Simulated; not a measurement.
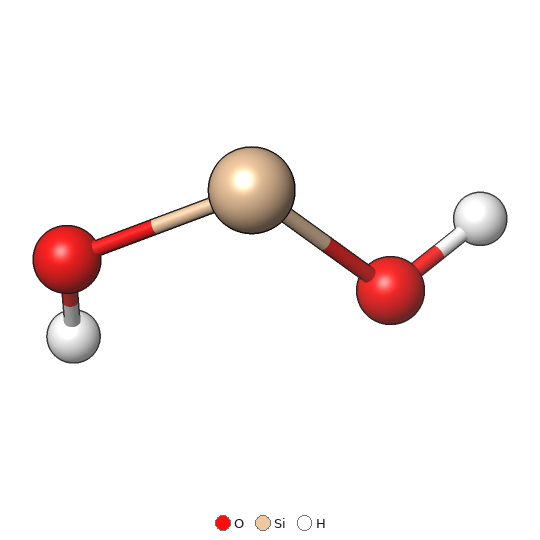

(Drawn from a calculation with the program.)

A ball-and-stick model of a molecule.

Geometry: moved along internal coordinates away from the minimum.

Identify the structure.

It has 5 atoms: 2 hydrogen, 2 oxygen and 1 silicon (H2O2Si). SMILES: `O[Si]O`. Among its groups: Si–O bond. Coordination: 2 O bent; 1 Si bent.

Time and hardware: the run behind this (5 atoms in its input) took 1.1 s of wall time on 2 threads (processor not recorded). The program was a development build.
